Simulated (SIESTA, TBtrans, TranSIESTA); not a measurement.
# 7 atomic layers of Ge(001) between NiSi2(001) leads (relaxed at zero bias, lead layers held): electron transport, part 2 of 5

Which level of theory is enough for the transmission of 7 atomic layers of Ge(001) between NiSi2(001) leads (relaxed at zero bias, lead layers held)? The current runs along the third cell vector; the first and last atoms are layers of the leads.

SIESTA 5.4.2, TranSIESTA 5.4.2 and TBtrans 5.4.2; PBE, numerical atomic orbitals (DZP), PseudoDojo norm-conserving files converted to PSML; other levels are named step by step (the session's first sound run).

So far. Step 2 (Relaxation with the leads held): The path lists 10 of the run's 14 geometries, picked evenly, with step numbers rebuilt afterwards that can be off by one. From the first geometry to the last the energy changes by -1.11 eV. Step 3 (Bulk run of the lead): SIESTA lists orbital radii in bohr. The longest on the lead's atoms, 6.84 bohr, is 3.62 Å, so two such orbitals overlap up to 7.24 Å; the nearest atoms of layers two apart are 12.39 Å apart.

## 4. The junction at zero bias, case PBE, DZP

This step: PBE, numerical atomic orbitals (DZP), PseudoDojo norm-conserving files converted to PSML; open system by non-equilibrium Green functions (TranSIESTA 5.4.2).

System of this step: 7 atomic layers of Ge(001) between NiSi2(001) leads as built, then relaxed. The cell holds 45 atoms: 12 Ni, 26 Si and 7 Ge. Cell: a = 3.847 Å, b = 3.847 Å, c = 44.632 Å, α = 90.0°, β = 90.0°, γ = 90.0°. Regions: left electrode layer, 12 atoms (4 Ni and 8 Si); scattering region, 21 atoms (4 Ni, 10 Si and 7 Ge); right electrode layer, 12 atoms (4 Ni and 8 Si). The structure's axis is c.

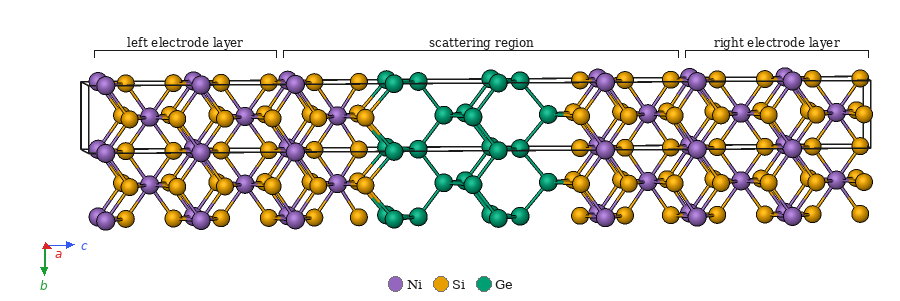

The cell of this step (nickel purple, silicon orange, germanium teal). 1×2×1 cells are drawn. Some periodic images of atoms are drawn too.

Now the junction itself. A periodic cycle gives a start, then the density is found from Green functions with open boundaries, summed on a complex contour that starts below the deepest valence shell.

DEV.fdf reads:

```
SystemLabel DEV
NumberOfAtoms 45
NumberOfSpecies 3
%block ChemicalSpeciesLabel
  1 28 Ni
  2 14 Si
  3 32 Ge
%endblock ChemicalSpeciesLabel
LatticeConstant 1.0 Ang
%block LatticeVectors
  3.846661 0.000000 0.000000
  0.000000 3.846661 0.000000
  0.000000 0.000000 44.632000
%endblock LatticeVectors
AtomicCoordinatesFormat Ang
%block AtomicCoordinatesAndAtomicSpecies
  0.000000 0.000000 0.680000 1
  1.923330 0.000000 2.040000 2
  0.000000 1.923330 2.040000 2
  1.923330 1.923330 3.400000 1
  1.923330 0.000000 4.760000 2
  0.000000 1.923330 4.760000 2
  0.000000 0.000000 6.120000 1
  1.923330 0.000000 7.480000 2
  0.000000 1.923330 7.480000 2
  1.923330 1.923330 8.840000 1
  1.923330 0.000000 10.200000 2
  0.000000 1.923330 10.200000 2
  -0.000000 -0.000001 11.502500 1
  1.923330 -0.000000 12.798784 2
  0.000002 1.923329 12.805565 2
  1.923331 1.923330 14.120530 1
  1.923332 -0.000000 15.339892 2
  0.000002 1.923334 15.499147 2
  0.000000 0.000005 17.133798 3
  1.923330 0.000000 18.736006 3
  1.923330 1.923331 20.192090 3
  -0.000000 1.923331 21.637312 3
  -0.000000 0.000000 23.084628 3
  1.923330 -0.000000 24.542647 3
  1.923330 1.923330 26.152085 3
  1.923331 -0.000000 27.964064 2
  -0.000000 1.923330 27.801378 2
  0.000000 -0.000000 29.193693 1
  1.923331 -0.000000 30.525637 2
  0.000000 1.923330 30.523394 2
  1.923330 1.923330 31.834152 1
  1.923331 -0.000000 33.143003 2
  -0.000000 1.923330 33.143888 2
  0.000000 0.000000 34.432000 1
  1.923330 0.000000 35.792000 2
  0.000000 1.923330 35.792000 2
  1.923330 1.923330 37.152000 1
  1.923330 0.000000 38.512000 2
  0.000000 1.923330 38.512000 2
  0.000000 0.000000 39.872000 1
  1.923330 0.000000 41.232000 2
  0.000000 1.923330 41.232000 2
  1.923330 1.923330 42.592000 1
  1.923330 0.000000 43.952000 2
  0.000000 1.923330 43.952000 2
%endblock AtomicCoordinatesAndAtomicSpecies
XC.Functional GGA
XC.Authors PBE
PAO.BasisSize DZP
PAO.EnergyShift 0.01 Ry
PAO.SplitNorm 0.15
Mesh.Cutoff 300 Ry
ElectronicTemperature 300 K
Spin non-polarized
MaxSCFIterations 200
SCF.MustConverge true
SCF.DM.Tolerance 0.002
SCF.H.Tolerance 0.03 eV
TS.SCF.DM.Tolerance 0.0001
TS.SCF.H.Tolerance 2.205e-04 Ry
SCF.Mixer.Method Pulay
SCF.Mixer.Weight 0.05
SCF.Mixer.History 10
WriteMullikenPop 1
%block kgrid.MonkhorstPack
  8 0 0 0.0
  0 8 0 0.0
  0 0 2 0.0
%endblock kgrid.MonkhorstPack
%block TS.Elecs
  Left
  Right
%endblock TS.Elecs
%block TS.Elec.Left
  HS ELEC.TSHS
  DM-init bulk
  chemical-potential Left
  semi-inf-direction -A3
  electrode-position 1
  bulk true
  Eta 0.0001 eV
  Out-of-core true
  tbt.Out-of-core false
%endblock TS.Elec.Left
%block TS.Elec.Right
  HS ELEC.TSHS
  DM-init bulk
  chemical-potential Right
  semi-inf-direction +A3
  electrode-position end -1
  bulk true
  Eta 0.0001 eV
  Out-of-core true
  tbt.Out-of-core false
%endblock TS.Elec.Right
%block TS.ChemPots
  Left
  Right
%endblock TS.ChemPots
%block TS.ChemPot.Left
  mu V/2
  contour.eq
    begin
      C-Left
      T-Left
    end
%endblock TS.ChemPot.Left
%block TS.Contour.C-Left
  part circle
  from -130.0 eV + V/2 to -10 kT + V/2
  points 40
  method g-legendre
%endblock TS.Contour.C-Left
%block TS.Contour.T-Left
  part tail
  from prev to inf
  points 10
  method g-fermi
%endblock TS.Contour.T-Left
%block TS.ChemPot.Right
  mu -V/2
  contour.eq
    begin
      C-Right
      T-Right
    end
%endblock TS.ChemPot.Right
%block TS.Contour.C-Right
  part circle
  from -130.0 eV - V/2 to -10 kT - V/2
  points 40
  method g-legendre
%endblock TS.Contour.C-Right
%block TS.Contour.T-Right
  part tail
  from prev to inf
  points 10
  method g-fermi
%endblock TS.Contour.T-Right
TS.Elecs.Neglect.Principal true
TS.Contours.Eq.Pole 2.5 eV
%block TS.Contours.nEq
  neq
%endblock TS.Contours.nEq
%block TS.Contour.nEq.neq
  part line
  from -|V|/2 - 5 kT to |V|/2 + 5 kT
  delta 0.02 eV
  method mid-rule
%endblock TS.Contour.nEq.neq
Diag.ParallelOverK true
SaveElectrostaticPotential true
DM.UseSaveDM true
SolutionMethod transiesta
TS.Voltage 0 eV
TS.SCF.dQ.Converge false
TS.Contours.nEq.Eta 0.005 eV
```

Run with:

```
OMP_NUM_THREADS=1 mpirun -n 8 siesta DEV.fdf > dzp.scf0.out
```

What it wrote:

```text
[set-up: chosen lines alone; mixer, timer, moment and ruler lines and repeats of a warning are left out throughout]
                           *  WELCOME TO SIESTA  *
reinit: Reading from file DEV.fdf
reinit: System Label: DEV
Semicore shell(s) with  8 electrons included in the valence for Ni
Semicore shell(s) with 10 electrons included in the valence for Ge
# WARNING: This information might be incomplete!
siesta: System type = bulk
initatomlists: Number of atoms, orbitals, and projectors:     45   692   810
redata: Spin configuration                          = none
redata: Mesh Cutoff                                 =   300.0000 Ry
redata: Max. number of SCF Iter                     =      200
Total number of electrons:   418.000000
siesta: k-grid: Number of k-points = 77
Electrode: Left has very few k-points in the semi-infinite direction, at least 20 is recommended.
ts: Voltage                                         =    0.0000 Volts
ts: Electronic temperature                          =  300.000000 K
ts: Solution method                                 =    BTD
ts:           >> Electrodes <<
ts: >> Left
ts:   Semi-infinite direction for electrode         = negative wrt. E3
ts:   Chemical shift                                =    0.000000 eV
ts:   Electronic temperature                        =  300.000000 K
ts:   Bulk H, S in electrode region                 =    T
ts: >> Right
ts:   Semi-infinite direction for electrode         = positive wrt. E3
ts:   Chemical shift                                =    0.000000 eV
ts:   Electronic temperature                        =  300.000000 K
ts:   Bulk H, S in electrode region                 =    T
ts:            >> Residual contour <<
ts:    Number of poles                              =   16
ts:          >> Equilibrium contour <<
 Left principal cell is perfect!
 Right principal cell is perfect!
Attempting to read DM, EDM from TSDE file... Failed...
Attempting to read DM from file... Failed...
transiesta: Initialization run using siesta
InitMesh: MESH = 48 x 48 x 480 = 1105920
InitMesh: Mesh cutoff (required, used) =   300.000   319.663 Ry
[...]
iscf     Eharris(eV)        E_KS(eV)     FreeEng(eV)     dDmax    Ef(eV) dHmax(eV)
   scf:    1   -73182.487646   -74299.677239   -74299.695444  1.606482 -2.480695124.589601
   scf:    2   -55002.598485   -68511.227788   -68511.271007  0.565891 -0.896419**********
   scf:    3   -75231.245158   -74652.481687   -74652.524509  0.641764 -2.729313 65.096530
   scf:    4   -74731.401683   -74715.484898   -74715.514716  0.123937 -2.793190 39.473741
   scf:    5   -74657.677901   -74712.433276   -74712.468452  0.101028 -2.867716 76.699877
   scf:    6   -74601.620574   -74697.250013   -74697.283789  0.165104 -3.144686123.659452
   scf:    7   -74802.502358   -74763.660946   -74763.693414  0.070569 -3.458135 58.328142
   scf:    8   -74781.467635   -74774.260114   -74774.290687  0.037683 -3.572450 34.187597
   scf:    9   -74775.735957   -74778.977459   -74779.004852  0.028983 -3.749556  8.136562
   scf:   10   -74779.686904   -74779.415009   -74779.442854  0.007054 -3.740971  3.837485
   scf:   11   -74778.787157   -74779.444334   -74779.474315  0.030423 -3.726881  7.103509
   scf:   12   -74779.626688   -74779.730476   -74779.759626  0.007726 -3.749067  2.151220
[... 99 further cycles ...]
ts-scf:   91   -87134.477449   -87134.455644   -87134.455644  0.001527 -3.754245  0.006543
ts-q:         D        E1        C1        E2        C2         dQ
ts-q:   208.422   102.143     1.754   102.143     1.667 -0.131E-01
ts-scf:   92   -87134.446950   -87134.451313   -87134.451313  0.001260 -3.754245  0.018770
ts-q:   208.422   102.143     1.755   102.143     1.668 -0.129E-01
ts-scf:   93   -87134.461764   -87134.456534   -87134.456534  0.000328 -3.754245  0.016113
ts-q:   208.422   102.143     1.755   102.143     1.668 -0.128E-01
ts-scf:   94   -87134.464330   -87134.460429   -87134.460429  0.000374 -3.754245  0.015983
ts-q:   208.422   102.143     1.755   102.143     1.668 -0.124E-01
ts-scf:   95   -87134.459520   -87134.459969   -87134.459969  0.000669 -3.754245  0.016417
ts-q:   208.422   102.143     1.755   102.143     1.668 -0.123E-01
ts-scf:   96   -87134.457450   -87134.458709   -87134.458709  0.000421 -3.754245  0.009403
ts-q:   208.423   102.143     1.754   102.143     1.668 -0.125E-01
ts-scf:   97   -87134.455951   -87134.457334   -87134.457334  0.000270 -3.754245  0.005238
ts-q:   208.423   102.143     1.754   102.143     1.668 -0.125E-01
ts-scf:   98   -87134.458778   -87134.458058   -87134.458058  0.000227 -3.754245  0.002298
ts-q:   208.423   102.143     1.754   102.143     1.668 -0.125E-01
ts-scf:   99   -87134.457345   -87134.457701   -87134.457701  0.000143 -3.754245  0.001490
ts-q:   208.423   102.143     1.754   102.143     1.668 -0.125E-01
ts-scf:  100   -87134.461154   -87134.459427   -87134.459427  0.000190 -3.754245  0.001812
ts-q:   208.423   102.143     1.755   102.143     1.668 -0.125E-01
ts-scf:  101   -87134.455629   -87134.457528   -87134.457528  0.000176 -3.754245  0.003653
ts-q:   208.423   102.143     1.754   102.143     1.668 -0.125E-01
ts-scf:  102   -87134.456523   -87134.457026   -87134.457026  0.000089 -3.754245  0.001016
SCF Convergence by DM+H criterion
max |DM_out - DM_in|         :     0.0000892644
max |H_out - H_in|      (eV) :     0.0010161804
     Q(TS) - Q(dev)          :    -0.0125290587
SCF cycle converged after 102 iterations
[...]
siesta: E_KS(eV) =           -74785.4366
[...]
Max    7.030723    constrained
[...]
Max    7.030723    constrained
[...]
transiesta: Charge distribution, target =    418.00000
Total charge                  [Q]  :    417.98747
Device                        [D]  :    208.42263
Left                          [E1] :   102.14271
Left                 / device [C1] :     1.75450
Right                         [E2] :   102.14271
Right                / device [C2] :     1.66763
Other                         [O]  :      1.85729
Excess charge                [dQ]  : -1.25291E-02
[...]
siesta: Final energy (eV):
siesta:  Band Struct. =  -11764.785481
siesta:       Kinetic =   39711.841632
siesta:       Hartree =   30274.676149
siesta:         Edftu =       0.000000
siesta:       Eso     =       0.000000
siesta:    Ext. field =       0.000000
siesta:         Exch. =  -11560.104112
siesta:         Corr. =    -728.548369
siesta:     Bulk bias =       0.000000
siesta:   Exch.-corr. =  -12288.652481
siesta:  Ion-electron = -100802.785962
siesta:       Ion-ion =  -31680.515898
siesta:       Ekinion =       0.000000
siesta: D3 dispersion =       0.000000
siesta:         Total =  -74785.436560
ts:         E-dN  =       0.000000
ts:     Band Stru =   -5504.266616
ts:       Kinetic =   21840.098863
ts:      Ion-elec =  -95280.063659
ts:         Total =  -87134.457026
siesta:         Fermi =      -3.754245
[...]
WARNING: BASIS_ENTHALPY and BASIS_HARRIS_ENTHALPY files are deprecated. They will be removed in future releases.
[...]
Job completed
Job completed
```

The job ended after 24 min (8 MPI ranks of Arm Neoverse V2, shared host; peak memory 3.1 GiB).

Numbers from this step:

| Quantity | Value |
| --- | --- |
| orbitals | 692 |
| excess charge of the open region | -0.0125 e |

The open region is not held to a fixed charge; it ends 0.013 electron under neutrality, which is small.

## 5. T(E) at 0 V, case PBE, DZP

This step: PBE, numerical atomic orbitals (DZP), PseudoDojo norm-conserving files converted to PSML; open system by non-equilibrium Green functions (TBtrans 5.4.2).

With the Hamiltonian fixed, the transmission follows on an energy grid along the real axis; no further self-consistency is needed.

TBT.fdf reads:

```
TS.Voltage 0 eV
%block TBT.k
  14 0 0 0.0
  0 14 0 0.0
  0 0 1 0.0
%endblock TBT.k
%block TBT.Contour.line
  from -1.02 eV to 1.02 eV
  delta 0.04 eV
  method mid-rule
%endblock TBT.Contour.line
TBT.T.Bulk true
TBT.DOS.Gf true
TBT.T.Eig 0
TBT.Elecs.Eta 0.0001 eV
%include DEV.fdf
```

Run with:

```
OMP_NUM_THREADS=1 mpirun -n 8 tbtrans TBT.fdf > dzp.tbt0.out
```

What it wrote:

```text
[set-up: chosen lines alone; mixer, timer, moment and ruler lines and repeats of a warning are left out throughout]
                           *  WELCOME TO TBtrans  *
reinit: Reading from file TBT.fdf
reinit: System Label: DEV
tbt: Number of transport k-points = 100
tbt: Electronic temperature (reference)             =  300.0000 K
tbt: No applied bias
tbt:           >> Electrodes <<
tbt: >> Left
tbt:   Chemical shift                               =    0.000000 eV
tbt:   Electronic temperature                       =  300.000000 K
tbt:   Electrode self-energy imaginary Eta          =  0.1000E-03 eV
tbt: >> Right
tbt:   Chemical shift                               =    0.000000 eV
tbt:   Electronic temperature                       =  300.000000 K
tbt:   Electrode self-energy imaginary Eta          =  0.1000E-03 eV
ts:              >> TBtrans contour <<
 Left principal cell is perfect!
 Right principal cell is perfect!
Region (21): [A]-device
  [ 13 -- 33 ]
  [ 1 -- 12 ]
  [ 13 -- 19 ]
  [ 34 -- 45 ]
  [ 26 -- 33 ]
Region (4): [TRI] device region
tbt: [memory] sum of electrode and sparse: 26.344 MB
tbt: Estimated file size of DEV.TBT.nc: 13.532 MB
[...]
Currents (ensure entire Fermi function window):
Left -> Right, V [V] / I [A]:  0.00000     V /  0.00000     A
Left -> Right, V [V] / P [W]:  0.00000     V /  0.00000     W
```

It took 5 min on 8 MPI ranks; peak memory 0.6 GiB.

This step gave:

- transmission at the Fermi level: 0.1620
- open channels of the lead: 0.9840
- conductance: 0.1703 G₀
- conductance per area: 8.92e13 S/m²

One spin. Transmission against energy, zero at the Fermi level:

```
energy (eV)  transmission
     -1.000         0.362
     -0.800         0.322
     -0.600         0.270
     -0.400         0.198
     -0.200         0.193
     -0.160         0.216
      0.000         0.162
      0.120         0.199
      0.200         0.183
      0.360         0.205
      0.400         0.197
      0.520         0.238
      0.600         0.224
      0.800         0.287
      1.000         0.318
```

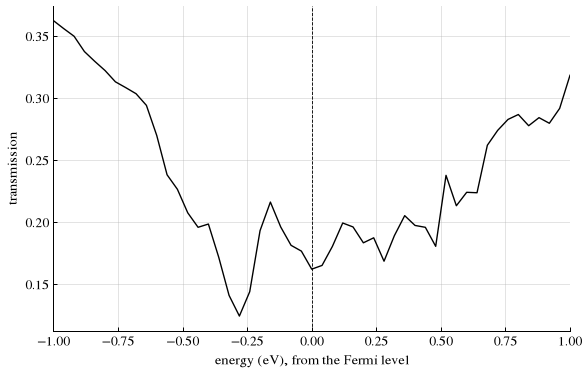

Transmission, plotted against energy.

At the mean Fermi level; k in fractions of b1, b2. Transmission by k, the first 40 of 100 rows:

```
      k1       k2    weight         t
 -0.4286        0    0.0102   2.32e-9
 -0.3571        0    0.0102   9.64e-5
 -0.2857        0    0.0102   0.03863
 -0.2143        0    0.0102    0.4272
 -0.1429        0    0.0102    0.4398
-0.07143        0    0.0102    0.9504
       0        0  0.005102     1.242
     0.5        0  0.005102  6.84e-10
 -0.4286  0.07143    0.0102  2.30e-10
 -0.3571  0.07143    0.0102  8.05e-10
 -0.2857  0.07143    0.0102    0.0024
 -0.2143  0.07143    0.0102   0.02113
 -0.1429  0.07143    0.0102    0.1751
-0.07143  0.07143    0.0102    0.9828
       0  0.07143    0.0102    0.9004
 0.07143  0.07143    0.0102    0.9828
  0.1429  0.07143    0.0102    0.1751
  0.2143  0.07143    0.0102   0.02113
  0.2857  0.07143    0.0102    0.0024
  0.3571  0.07143    0.0102  8.05e-10
  0.4286  0.07143    0.0102  2.30e-10
     0.5  0.07143    0.0102  8.59e-11
 -0.4286   0.1429    0.0102  3.68e-10
 -0.3571   0.1429    0.0102   1.43e-9
 -0.2857   0.1429    0.0102   4.35e-9
 -0.2143   0.1429    0.0102    0.1141
 -0.1429   0.1429    0.0102    0.3982
-0.07143   0.1429    0.0102     0.234
       0   0.1429    0.0102    0.8163
 0.07143   0.1429    0.0102     0.234
  0.1429   0.1429    0.0102    0.3982
  0.2143   0.1429    0.0102    0.1141
  0.2857   0.1429    0.0102   4.35e-9
  0.3571   0.1429    0.0102   1.43e-9
  0.4286   0.1429    0.0102  3.68e-10
     0.5   0.1429    0.0102  3.81e-10
 -0.4286   0.2143    0.0102  2.62e-10
 -0.3571   0.2143    0.0102   7.46e-4
 -0.2857   0.2143    0.0102  0.007269
 -0.2143   0.2143    0.0102    0.4583
```

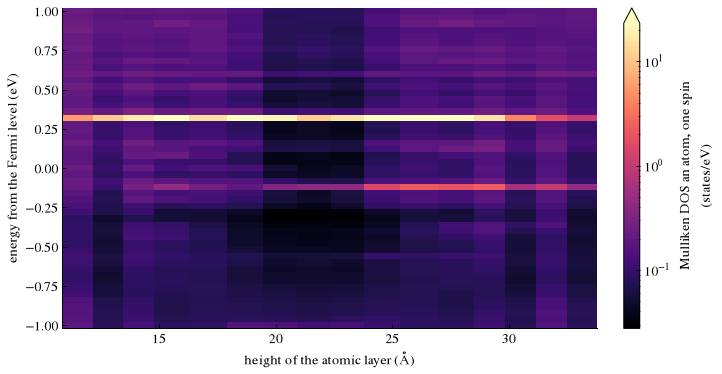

Mulliken DOS an atom, one spin over height of the atomic layer and energy from the Fermi level.

One spin. Open channels of the lead against energy, zero at the Fermi level:

```
energy (eV)  open channels of the lead
     -1.000                       1.24
     -0.920                       1.12
     -0.800                      0.994
     -0.720                      0.872
     -0.600                      0.954
     -0.520                      0.933
     -0.400                      0.901
     -0.320                      0.895
     -0.200                      0.923
     -0.120                      0.923
      0.000                      0.984
      0.120                       1.17
      0.200                       1.35
      0.320                       1.37
      0.400                       1.42
      0.480                       1.43
      0.600                       1.53
      0.720                       1.56
      0.800                       1.82
      0.880                       1.86
      1.000                       1.90
```

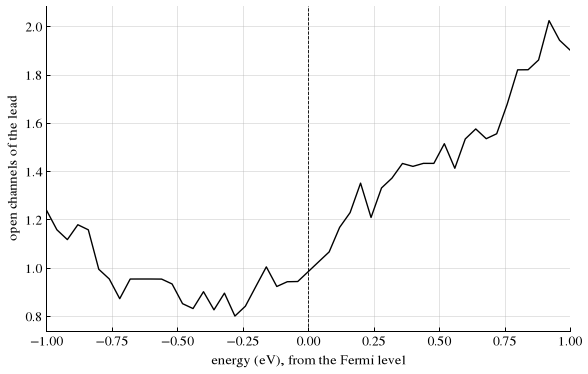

Open channels of the lead, plotted against energy.

The conductance is 0.170 G0. By hand: With G0 = 2e²/h = 77.48 µS, G = 0.170 × 77.48 µS = 13.2 µS, a resistance of 75.8 kΩ a cell. Per area that is a resistance of 0.0112 Ω µm², or 9.28 fΩ m² once the contact resistance of the lead's 0.9904 channels (thermal mean) is taken off.

## 6. The junction at zero bias, case energy shift 0.02 Ry

This step: PBE, numerical atomic orbitals (DZP), PseudoDojo norm-conserving files converted to PSML; open system by non-equilibrium Green functions (TranSIESTA 5.4.2).

Changed here: energy shift 0.02 Ry. The energy shift sets how far the orbitals reach: a smaller one gives longer tails, which matter for tunnelling. The electrode was run again at this level first.

Changes to DEV.fdf since step 4:

```diff
@@ -65,3 +65,3 @@
 PAO.BasisSize DZP
-PAO.EnergyShift 0.01 Ry
+PAO.EnergyShift 0.02 Ry
 PAO.SplitNorm 0.15
```

Run with:

```
OMP_NUM_THREADS=1 mpirun -n 8 siesta DEV.fdf > short.scf0.out
```

What it wrote:

```text
[...]
initatomlists: Number of atoms, orbitals, and projectors:     45   692   810
siesta: k-grid: Number of k-points = 77
ts: Voltage                                         =    0.0000 Volts
Attempting to read DM, EDM from TSDE file... Failed...
Attempting to read DM from file... Failed...
InitMesh: MESH = 48 x 48 x 480 = 1105920
[...]
iscf     Eharris(eV)        E_KS(eV)     FreeEng(eV)     dDmax    Ef(eV) dHmax(eV)
[...]
ts-scf:   32   -87132.707043   -87132.705077   -87132.705077  0.000082 -2.726995  0.010144
[...]
ts-scf:   34   -87132.703397   -87132.703147   -87132.703147  0.000112 -2.726995  0.001895
ts-q:   208.231   102.047     1.903   102.047     1.826  0.652E-02
ts-scf:   35   -87132.705887   -87132.704517   -87132.704517  0.000036 -2.726995  0.002956
[...]
SCF Convergence by DM+H criterion
max |DM_out - DM_in|         :     0.0000356674
max |H_out - H_in|      (eV) :     0.0029558019
     Q(TS) - Q(dev)          :     0.0065163384
SCF cycle converged after 35 iterations
Total charge                  [Q]  :    418.00652
Excess charge                [dQ]  :  6.51634E-03
siesta:         Total =  -74761.370929
siesta:         Fermi =      -2.726995
Job completed
```

The job ended after 11 min (8 MPI ranks; peak memory 2.7 GiB).

The open region is not held to a fixed charge; it ends 0.0065 electron over neutrality, which is small.

[end of part 2 of 5]

[Logs are printed without paths, hosts, clocks, repeated set-up lines and the standing remarks that a program may print on its own settings, such as how far it seeks lower states.]

[Hosts, paths, dates, database ids (printed as entryN), source tags and the programs' standing remarks are cut or masked in the printed files.]

[The hand estimate by Mott's formula is printed only where it lies within 25 % of the full integral.]
